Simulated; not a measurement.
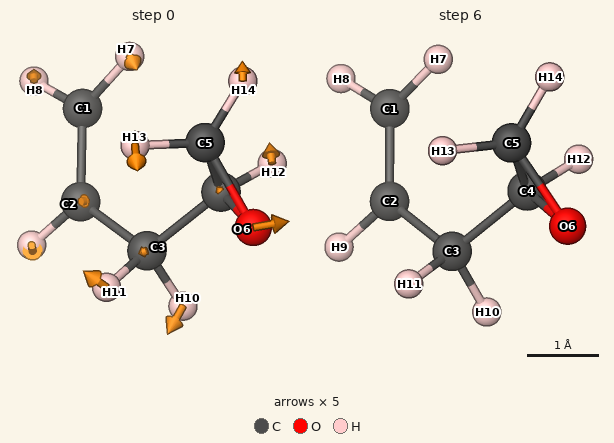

The structure of C₅H₈O (coarse preliminary run) before (left) and after (right) a relaxation, at one scale. The orange arrows give the displacements, magnified 5 times.

The picture is a ball-and-stick view, seen from a free direction.

The start comes from a force field.

Computed with RKS PBE-D4/def2-SVP. Set-up: force threshold 0.03 eV/Å; at most 200 steps.

What changed between the two?

Answer. The energy falls by 38.3 kJ/mol in 5 accepted moves (6 points after the start). The largest force component goes from 3.6 to 0.019 eV/Å. The line search rejected the trial step at point 2 of the run, counted from 0. The atom that moves furthest after the best rigid fit is H13 (0.13 Å). By element the largest moves are H 0.13 Å, O 0.11 Å, C 0.04 Å. Near-neighbour distances that change, for instance: C2–H9 1.032 → 1.105 Å, C5–H14 1.050 → 1.107 Å, C1–H8 1.054 → 1.101 Å, C5–O6 1.388 → 1.429 Å. Among the angles between lasting bonds that change: O6–C4–H12 117.6° → 114.3°, C4–C5–H13 116.1° → 119.0°, O6–C5–H14 118.8° → 116.0°. The run took of the order of 40 core-seconds on a shared host.
